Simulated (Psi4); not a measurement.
**Run report: AlPH$_{6}$, property calculation**

The run: property calculation of AlPH$_{6}$ (Al(PH3)H3). Method and program: SCAN/cc-pVDZ, RKS (Psi4 1.11).

The geometry comes from this level: GFN2-xTB.

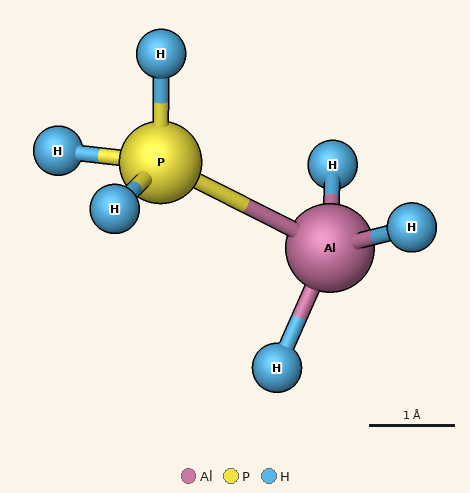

**Figure 1.** The structure as given in the input (ball-and-stick view, seen at a tilt). Sticks mark near contacts. Bond lengths as drawn: Al–H 1.57 Å, Al–P 2.51 Å and H–P 1.38 Å.

### Input file (alh6p.py)
```python
import psi4

psi4.set_memory('1600 MB')
psi4.set_num_threads(1)
psi4.set_output_file('alh6p.out', False)

molecule = psi4.geometry("""
0 1
Al    -0.00891951     0.02004999    -2.78124222
P     -0.00801244    -0.00230547     1.96304750
H      1.26798733     1.80013421     3.35830789
H      0.96296664    -2.02389668     3.30267435
H     -2.19623970     0.15146155     3.38170269
H      2.94230358    -0.01944528    -3.06969001
H     -1.44862625     2.59126805    -3.06842390
H     -1.51145965    -2.51726638    -3.08637630
units bohr
symmetry c1
""")

options = {'basis': 'cc-pVDZ', 'puream': True, 'scf_type': 'pk', 'dft_radial_points': 99, 'dft_spherical_points': 590}
psi4.set_options(options)

e, wfn = psi4.energy("scan", molecule=molecule, return_wfn=True)
psi4.oeprop(wfn, "DIPOLE", "QUADRUPOLE", "MULLIKEN_CHARGES", "LOWDIN_CHARGES", title="SCAN")
print(f'total energy {e:.8f} hartree = {e * 27.211386:.5f} eV')
for k, v in sorted(psi4.core.scalar_variables().items()):
    print(f'{k:45s} {v:18.10f}')
```

Run on 1 thread of Intel Xeon (Granite Rapids), 64 GiB of memory available, shared host.

Launched with:
```bash
python alh6p.py
```

### What the program printed
```
Psi4 1.11 release

   => Loading Basis Set <=

    Name: CC-PVDZ
    Role: ORBITAL
    Keyword: BASIS

         ---------------------------------------------------------
                                   SCF
                              RKS Reference
                        1 Threads,   1525 MiB Core
         ---------------------------------------------------------

  ==> Geometry <==

    Molecular point group: c1
    Full point group: C1

    Geometry (in Bohr), charge = 0, multiplicity = 1:

       Center              X                  Y                   Z               Mass
    ------------   -----------------  -----------------  -----------------  -----------------
         AL          -0.001548315019     0.012992626985    -2.571645982489    26.981538530000
         P           -0.000641245019    -0.009362833015     2.172643737511    30.973761998420
         H            1.275358524981     1.793076846985     3.567904127511     1.007825032230
         H            0.970337834981    -2.030954043015     3.512270587511     1.007825032230
         H           -2.188868505019     0.144404186985     3.591298927511     1.007825032230
         H            2.949674774981    -0.026502643015    -2.860093772489     1.007825032230
         H           -1.441255055019     2.584210686985    -2.858827662489     1.007825032230
         H           -1.504088455019    -2.524323743015    -2.876780062489     1.007825032230

  Running in c1 symmetry.

  Rotational constants: A =      1.46368  B =      0.14744  C =      0.14744 [cm^-1]
  Rotational constants: A =  43880.11362  B =   4420.19576  C =   4420.02861 [MHz]
  Nuclear repulsion =   87.776779275103991

  Charge       = 0
  Multiplicity = 1
  Electrons    = 34
  Nalpha       = 17
  Nbeta        = 17

  ==> Algorithm <==

  SCF Algorithm Type is PK.
  DIIS enabled.
  MOM disabled.
  Fractional occupation disabled.
  Guess Type is SAD.
  Energy threshold   = 1.00e-06
  Density threshold  = 1.00e-06
  Integral threshold = 1.00e-12

  ==> Primary Basis <==

  Basis Set: CC-PVDZ
    Blend: CC-PVDZ
    Number of shells: 34
    Number of basis functions: 66
    Number of Cartesian functions: 68
    Spherical Harmonics?: true
    Max angular momentum: 2

  ==> DFT Potential <==

   => LibXC <=

    Version 7.1.2

   => Composite Functional: SCAN <=

    Deriv               =              1
    GGA                 =           TRUE
    Meta                =           TRUE

    Exchange Hybrid     =          FALSE
    MP2 Hybrid          =          FALSE

   => Exchange Functionals <=

    1.0000   XC_MGGA_X_SCAN

   => Correlation Functionals <=

    1.0000   XC_MGGA_C_SCAN

   => LibXC Density Thresholds  <==

    XC_MGGA_C_SCAN:  1.00E-15
    XC_MGGA_X_SCAN:  1.00E-15

   => Molecular Quadrature <=

    Radial Scheme          =       TREUTLER
    Pruning Scheme         =           NONE
    Nuclear Scheme         =       TREUTLER

    Blocking Scheme        =         OCTREE
    BS radius alpha        =              1
    Pruning alpha          =              1
    Radial Points          =             99
    Spherical Points       =            590
    Total Points           =         445922
    Total Blocks           =           3202
    Max Points             =            256
    Max Functions          =             66
    Weights Tolerance      =       1.00E-15

  ==> Integral Setup <==

  Using in-core PK algorithm.
   Calculation information:
      Number of atoms:                   8
      Number of AO shells:              34
      Number of primitives:            130
      Number of atomic orbitals:        68
      Number of basis functions:        66

      Integral cutoff                 1.00e-12
      Number of threads:                 1

  Performing in-core PK
  Using 4890732 doubles for integral storage.
  We computed 176017 shell quartets total.
  Whereas there are 177310 unique shell quartets.

  ==> DiskJK: Disk-Based J/K Matrices <==

    J tasked:                  Yes
    K tasked:                   No
    wK tasked:                  No
    Memory [MiB]:              144
    Schwarz Cutoff:          1E-12

  Cached 50.0% of DFT collocation blocks in 0.923 [GiB].

  Minimum eigenvalue in the overlap matrix is 1.1666270419E-02.
  Reciprocal condition number of the overlap matrix is 2.7013671928E-03.
    Using symmetric orthogonalization.

  ==> Pre-Iterations <==

  SCF Guess: Superposition of Atomic Densities via on-the-fly atomic UHF (no occupation information).

   -------------------------
    Irrep   Nso     Nmo
   -------------------------
     A         66      66
   -------------------------
    Total      66      66
   -------------------------

  ==> Iterations <==

                        Total Energy        Delta E     RMS |[F,P]|

   @RKS iter SAD:  -586.98996183938505   -5.86990e+02   0.00000e+00
   @RKS iter   1:  -587.30445133670139   -3.14489e-01   4.04567e-03 ADIIS/DIIS
   @RKS iter   2:  -587.34563196377030   -4.11806e-02   2.76152e-03 ADIIS/DIIS
   @RKS iter   3:  -587.37120626415549   -2.55743e-02   6.20783e-04 ADIIS/DIIS
   @RKS iter   4:  -587.37253516521025   -1.32890e-03   6.15174e-05 DIIS
   @RKS iter   5:  -587.37255228671290   -1.71215e-05   1.56868e-05 DIIS
   @RKS iter   6:  -587.37255337367799   -1.08697e-06   4.55126e-06 DIIS
   @RKS iter   7:  -587.37255343872960   -6.50516e-08   7.63956e-07 DIIS
  Energy and wave function converged.

  ==> Post-Iterations <==

   Electrons on quadrature grid:
      Ntotal   =   34.0000006634 ; deviation = 6.634e-07

    Orbital Energies [Eh]
    ---------------------

    Doubly Occupied:

       1A    -76.853247     2A    -55.713008     3A     -6.530113
       4A     -4.676377     5A     -4.676372     6A     -4.672022
       7A     -4.034485     8A     -2.574992     9A     -2.567997
      10A     -2.567969    11A     -0.668696    12A     -0.409262
      13A     -0.409156    14A     -0.398770    15A     -0.294555
      16A     -0.254194    17A     -0.254119

    Virtual:

      18A     -0.018993    19A     -0.018663    20A     -0.006040
      21A      0.053152    22A      0.078236    23A      0.078409
      24A      0.098741    25A      0.212563    26A      0.224786
      27A      0.225078    28A      0.236506    29A      0.237132
      30A      0.237509    31A      0.307950    32A      0.309354
      33A      0.326152    34A      0.416344    35A      0.417783
      36A      0.449955    37A      0.451846    38A      0.482212
      39A      0.556104    40A      0.556217    41A      0.603203
      42A      0.692305    43A      0.718701    44A      0.779717
      45A      0.780528    46A      0.856989    47A      0.928614
      48A      0.929933    49A      1.226341    50A      1.259175
      51A      1.330033    52A      1.330392    53A      1.451596
      54A      1.500331    55A      1.500856    56A      1.560148
      57A      1.562545    58A      1.630752    59A      1.631225
      60A      1.676240    61A      1.777249    62A      1.940183
      63A      1.940864    64A      2.043714    65A      2.132646
      66A      2.133324

    Final Occupation by Irrep:
              A
    DOCC [    17 ]
    NA   [    17 ]
    NB   [    17 ]

  @RKS Final Energy:  -587.37255343872960

   => Energetics <=

    Nuclear Repulsion Energy =             87.7767792751039906
    One-Electron Energy =                -987.0616808667900841
    Two-Electron Energy =                 356.0703062648221930
    DFT Exchange-Correlation Energy =     -44.1579581118656890
    Empirical Dispersion Energy =           0.0000000000000000
    VV10 Nonlocal Energy =                  0.0000000000000000
    Total Energy =                       -587.3725534387295966

Computation Completed

Properties will be evaluated at   0.000000,   0.000000,   0.000000 [a0]

Properties computed using the SCF density matrix

 Multipole Moments:

 ------------------------------------------------------------------------------------
     Multipole            Electronic (a.u.)      Nuclear  (a.u.)        Total (a.u.)
 ------------------------------------------------------------------------------------

 L = 1.  Multiply by 2.5417464519 to convert [e a0] to [Debye]
 Dipole X            :         -0.0298885            0.0314123            0.0015238
 Dipole Y            :          0.0240860           -0.0316271           -0.0075410
 Dipole Z            :          0.3440162            1.2340304            1.5780467
 Magnitude           :                                                    1.5780654

 ------------------------------------------------------------------------------------

	total time  =         15 seconds =       0.25 minutes

Properties will be evaluated at   0.000000,   0.000000,   0.000000 [a0]

Properties computed using the SCAN density matrix

 Multipole Moments:

 ------------------------------------------------------------------------------------
     Multipole            Electronic (a.u.)      Nuclear  (a.u.)        Total (a.u.)
 ------------------------------------------------------------------------------------

 L = 1.  Multiply by 2.5417464519 to convert [e a0] to [Debye]
 Dipole X            :         -0.0298885            0.0314123            0.0015238
 Dipole Y            :          0.0240860           -0.0316271           -0.0075410
 Dipole Z            :          0.3440162            1.2340304            1.5780467
 Magnitude           :                                                    1.5780654

 L = 2.  Multiply by 1.3450342976 to convert [e a0^2] to [Debye ang]
 Quadrupole XX       :        -44.5934329           20.3993570          -24.1940758
 Quadrupole XY       :          0.0076845           -0.0060236            0.0016609
 Quadrupole XZ       :         -0.1518275            0.1393143           -0.0125132
 Quadrupole YY       :        -44.6162703           20.4153185          -24.2009517
 Quadrupole YZ       :          0.9969340           -1.0067172           -0.0097832
 Quadrupole ZZ       :       -239.9953418          219.3717400          -20.6236018
 Traceless XX        :         65.1415821          -66.3294481           -1.1878661
 Traceless YY        :         65.1187447          -66.3134866           -1.1947419
 Traceless ZZ        :       -130.2603268          132.6429348            2.3826080

 ------------------------------------------------------------------------------------
  Mulliken Charges: (a.u.)
   Center  Symbol    Alpha    Beta     Spin     Total
       1    AL     6.39335  6.39335  0.00000  0.21329
       2     P     7.46679  7.46679  0.00000  0.06641
       3     H     0.47450  0.47450  0.00000  0.05100
       4     H     0.47443  0.47443  0.00000  0.05113
       5     H     0.47448  0.47448  0.00000  0.05103
       6     H     0.57205  0.57205  0.00000 -0.14410
       7     H     0.57225  0.57225  0.00000 -0.14449
       8     H     0.57214  0.57214  0.00000 -0.14428

   Total alpha = 17.00000, Total beta = 17.00000, Total charge =  0.00000

  Lowdin Charges: (a.u.)
   Center  Symbol    Alpha    Beta     Spin     Total
       1    AL     6.56190  6.56190  0.00000 -0.12381
       2     P     7.25596  7.25596  0.00000  0.48809
       3     H     0.50632  0.50632  0.00000 -0.01264
       4     H     0.50620  0.50620  0.00000 -0.01240
       5     H     0.50640  0.50640  0.00000 -0.01279
       6     H     0.55424  0.55424  0.00000 -0.10848
       7     H     0.55460  0.55460  0.00000 -0.10919
       8     H     0.55439  0.55439  0.00000 -0.10877

  Total alpha = 17.00000, Total beta = 17.00000, Total charge = -0.00000
```

### Standard output
```
total energy -587.37255344 hartree = -15983.22128 eV
CURRENT ENERGY                                   -587.3725534387
CURRENT REFERENCE ENERGY                         -587.3725534387
DD SOLVATION ENERGY                                 0.0000000000
DFT FUNCTIONAL TOTAL ENERGY                      -587.3725534387
DFT TOTAL ENERGY                                 -587.3725534387
DFT VV10 ENERGY                                     0.0000000000
DFT XC ENERGY                                     -44.1579581119
GRID ELECTRONS ALPHA                               17.0000003317
GRID ELECTRONS BETA                                17.0000003317
GRID ELECTRONS TOTAL                               34.0000006634
NUCLEAR REPULSION ENERGY                           87.7767792751
ONE-ELECTRON ENERGY                              -987.0616808668
PCM POLARIZATION ENERGY                             0.0000000000
PE ENERGY                                           0.0000000000
SCF ITERATION ENERGY                             -587.3725534387
SCF ITERATIONS                                      7.0000000000
SCF TOTAL ENERGY                                 -587.3725534387
TWO-ELECTRON ENERGY                               356.0703062648
XC GRID RADIAL POINTS                              99.0000000000
XC GRID SPHERICAL POINTS                          590.0000000000
XC GRID TOTAL POINTS                           445922.0000000000
```

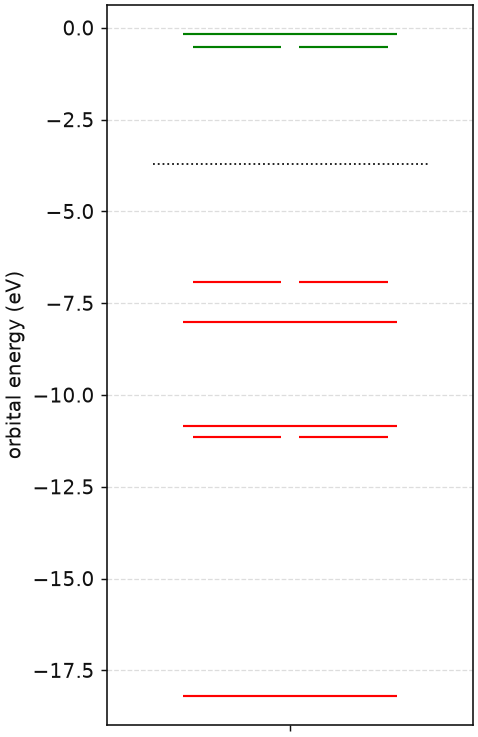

**Figure 2.** Orbital energies near the frontier; the dotted line parts filled from empty levels, and levels within 0.02 eV of each other stand side by side. Highest filled −6.91 eV, lowest empty −0.52 eV, 6.39 eV apart.

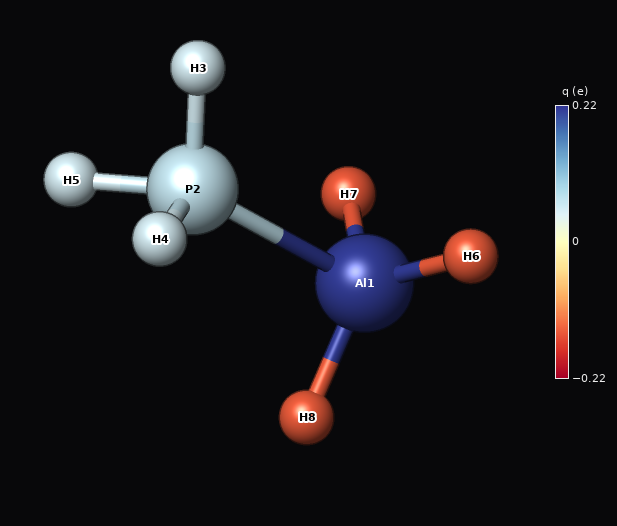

**Figure 3.** Mulliken charges, as the colour of each atom (ball-and-stick view, seen at a tilt; atoms are numbered from 1 in the order of the input). By element: Al +0.21, P +0.07 and H −0.14 to +0.05 e.

### Key numbers

```json
{"quantity": "outcome", "value": "converged"}
{"quantity": "total energy", "value": "−587.372553 hartree"}
{"quantity": "basis functions", "value": "66"}
{"quantity": "HOMO", "value": "−6.91 eV"}
{"quantity": "LUMO", "value": "−0.52 eV"}
{"quantity": "dipole moment", "value": "4.01 D"}
{"quantity": "wall time", "value": "16 s"}
{"quantity": "peak memory", "value": "1.3 GiB"}
```
